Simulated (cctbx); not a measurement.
# What bonding does to the structure factors of BiPd

BiPd (space group P6₃/mmc, No. 194), a = 3.531 Å and c = 8.366 Å. Static structure factors of the conventional cell, from a density by PBE in GPAW (a 450 eV cutoff and 8 × 8 × 3 k-points), are set against those of free spherical atoms at the same places. The geometry is the one relaxed with PBE.

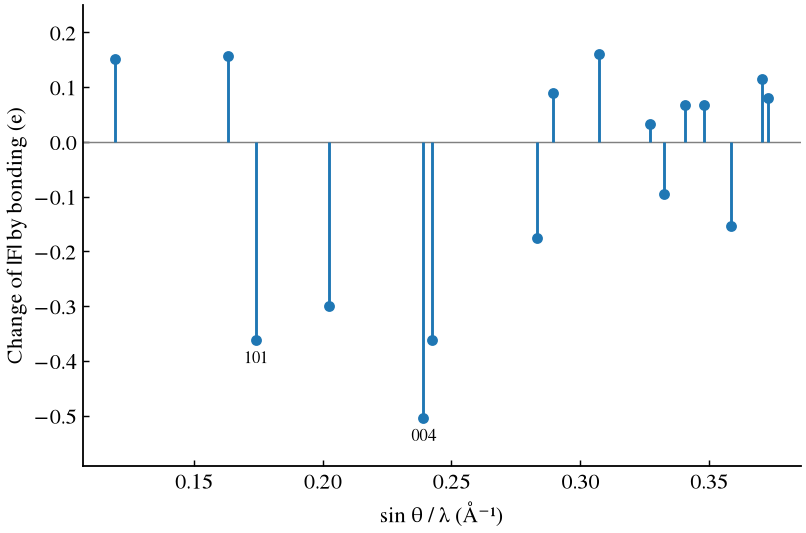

Among the reflections shown the largest change is on 004: |F| goes from 203.86 to 203.35 e, a change of −0.2 %.

| reflection | d (Å) | free atoms (e) | crystal (e) | change (e) |
| --- | --- | --- | --- | --- |
| 002 | 4.183 | 69.61 | 69.76 | 0.152 |
| 100 | 3.058 | 106.95 | 107.10 | 0.156 |
| 101 | 2.872 | 67.20 | 66.83 | −0.362 |
| 102 | 2.469 | 177.00 | 176.70 | −0.299 |
| 004 | 2.091 | 203.86 | 203.35 | −0.504 |
| 103 | 2.061 | 60.06 | 59.70 | −0.362 |
| 110 | 1.766 | 192.15 | 191.97 | −0.176 |
| 104 | 1.726 | 94.28 | 94.37 | 0.089 |

Unless a measurement is named, the values are calculated.

Wall times in the study that this comes from, which may hold more runs than are used here (BiPd), on shared hosts:

| program | run | level | atoms | k-mesh | cutoff | hardware | wall time |
| --- | --- | --- | --- | --- | --- | --- | --- |
| GPAW | SCF and density | PBE | 4 | 8×8×3 | 450 eV | 4 MPI ranks of Arm Neoverse N1 | 31 s |
| cctbx | structure factors | – | – | – | – | 1 thread of Arm Neoverse N1 | 0.48 s |

Each time is that of one step. Some steps read the files of earlier runs, which need not all be listed here.
